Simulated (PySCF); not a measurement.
# One shape, several levels: [NO2]+ (SMILES O=[N+]=O)

We compute a comparison of 5 runs (HF/3-21G, B2PLYP/def2-TZVPPD, BHLYP/def2-TZVPPD, PBE0/def2-TZVPPD, wB97X/def2-TZVPPD) of [NO2]+. Input form: a Python script.

Program for the calculation: PySCF 2.14.0.

1 further run of the same task is left out (set aside as unsound or not needed). Runs told in other sessions of the task aren't counted.

## 1. Starting point

[NO2]+: 3 atoms, total charge +1, spin state singlet. SMILES: `O=[N+]=O`. The coordinates come from a GFN2-xTB relaxation.

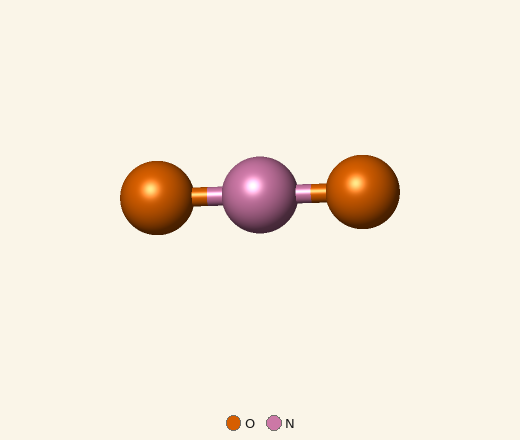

Viewed from a chosen angle; oxygen orange, nitrogen pink.

## 2. A single-point energy at HF/3-21G (run 1)

File job.py:

```python
from pyscf import gto, scf

mol = gto.M(
    atom='''
O     -0.563200     0.911190    -0.206000
N     -0.000010    -0.000010     0.000000
O      0.563210    -0.911180     0.206000
''',
    basis='3-21g',
    charge=1,
    max_memory=1860,
    verbose=3,
    spin=0,
)

mf = scf.RHF(mol)
mf.conv_tol = 1e-10
mf.kernel()
if not mf.converged:
    mf = mf.newton().run(mf.mo_coeff, mf.mo_occ)

e_final = mf.e_tot
print('Final energy', e_final)
```

Run with:

```bash
$ OMP_NUM_THREADS=1 python job.py
```

The program printed:

```text
converged SCF energy = -202.458058874539
Final energy -202.45805887453855
```

It took 0.5 s on 1 thread of Arm Neoverse V2, shared host; peak memory 0.1 GiB.

## 3. A single-point energy at B2PLYP/def2-TZVPPD (run 2)

File job.py:

```python
from pyscf import gto, dft, mp

mol = gto.Mole()
mol.atom = [
    ('O', (-0.563200, 0.911190, -0.206000)),
    ('N', (-0.000010, -0.000010, -0.000000)),
    ('O', (0.563210, -0.911180, 0.206000)),
]
mol.charge = 1
mol.basis = 'def2-tzvppd'
mol.max_memory = 1860
mol.verbose = 3
mol.build()

mf = dft.RKS(mol, xc='0.53*HF + 0.47*B88, 0.73*LYP')
mf.grids.level = 5
mf.conv_tol = 1e-10
mf.kernel()
if not mf.converged:
    mf = mf.newton().run(mf.mo_coeff, mf.mo_occ)

pt = mp.MP2(mf, frozen=3).run()
e_tot = mf.e_tot + 0.27 * pt.e_corr
print('PT2 part  %.8f' % (0.27 * pt.e_corr))
print('Final energy', e_tot)
```

Run with:

```bash
$ OMP_NUM_THREADS=1 python job.py
```

The program printed:

```text
converged SCF energy = -204.463582533981
E(RMP2) = -205.303575285848  E_corr = -0.83999275186681
E(SCS-RMP2) = -205.270261175088  E_corr = -0.806678641107534
PT2 part  -0.22679804
Final energy -204.69038057698484
```

Run time: 12 s. Hardware: 1 thread of Arm Neoverse V2, shared host; peak memory 0.61 GiB.

## 4. A single-point energy at BHLYP/def2-TZVPPD (run 3)

File calc.py:

```python
# nitryl ion
from pyscf import gto, dft

mol = gto.M(
    atom='''
O     -1.064294     1.721900    -0.389284
N     -0.000019    -0.000019     0.000000
O      1.064313    -1.721881     0.389284
''',
    max_memory=1860,
    unit='bohr',
    basis='def2-tzvppd',
    charge=1,
    verbose=3,
)

mf = dft.RKS(mol, xc='bhandhlyp')
mf.grids.level = 5
mf.conv_tol = 1e-10
mf.kernel()
if not mf.converged:
    mf = mf.newton().run(mf.mo_coeff, mf.mo_occ)

e_tot = mf.e_tot
print(f'total energy: {e_tot:.8f} hartree')
```

Run with:

```bash
$ OMP_NUM_THREADS=1 python calc.py
```

The program printed:

```text
converged SCF energy = -204.688248101254
total energy: -204.68824810 hartree
```

It took 11 s on 1 thread of Arm Neoverse V2, shared host; peak memory 0.61 GiB.

Run 4 isn't shown in full; the table further down has it.

## 5. A single-point energy at wB97X/def2-TZVPPD (run 5)

File input.py:

```python
# nitryl ion
from pyscf import gto, dft

mol = gto.Mole()
mol.atom = [
    ('O', (-0.563200, 0.911190, -0.206000)),
    ('N', (-0.000010, -0.000010, -0.000000)),
    ('O', (0.563210, -0.911180, 0.206000)),
]
mol.verbose = 3
mol.max_memory = 1860
mol.basis = 'def2-tzvppd'
mol.charge = 1
mol.build()

mf = dft.RKS(mol)
mf.xc = 'wb97x'
mf.grids.level = 5
mf.conv_tol = 1e-10
mf.kernel()
if not mf.converged:
    mf = mf.newton().run(mf.mo_coeff, mf.mo_occ)

energy = mf.e_tot
print('Final energy', energy)
```

Run with:

```bash
$ OMP_NUM_THREADS=1 python input.py
```

The program printed:

```text
converged SCF energy = -204.759780077865
Final energy -204.75978007786534
```

Run time: 19 s. Hardware: 1 thread of Arm Neoverse V2, shared host; peak memory 0.61 GiB.

## 6. Overview of the runs

| run | level | frozen core orbitals | integration grid | energy (Eh) | HOMO energy (eV) | LUMO energy (eV) | HOMO–LUMO gap (eV) | wall time |
| --- | --- | --- | --- | --- | --- | --- | --- | --- |
| 1 | HF/3-21G | – | – | -202.458059 | -25.25 | -6.82 | 18.43 | 0.5 s |
| 2 | B2PLYP/def2-TZVPPD | 3 | 5 | -204.690381 | -22.71 | -8.72 | 14.00 | 12 s |
| 3 | BHLYP/def2-TZVPPD | – | 5 | -204.688248 | -22.79 | -9.14 | 13.64 | 11 s |
| 4 | PBE0/def2-TZVPPD | – | 5 | -204.600019 | -21.22 | -10.39 | 10.83 | 11 s |
| 5 | wB97X/def2-TZVPPD | – | 5 | -204.759780 | -23.58 | -7.88 | 15.70 | 19 s |

## 7. What came out

| quantity | value |
| --- | --- |
| run 5: total energy | -204.75978 Eh |
| run 5: HOMO energy | -23.58 eV |
| run 5: LUMO energy | -7.88 eV |
| run 5: HOMO–LUMO gap | 15.70 eV |

In words: The HOMO–LUMO gap runs from 10.83 eV (PBE0/def2-TZVPPD) to 18.43 eV (HF/3-21G). The two ends differ in method and basis. Totals of different functionals can't be ranked against each other. All runs together took 53 s, the longest 19 s.
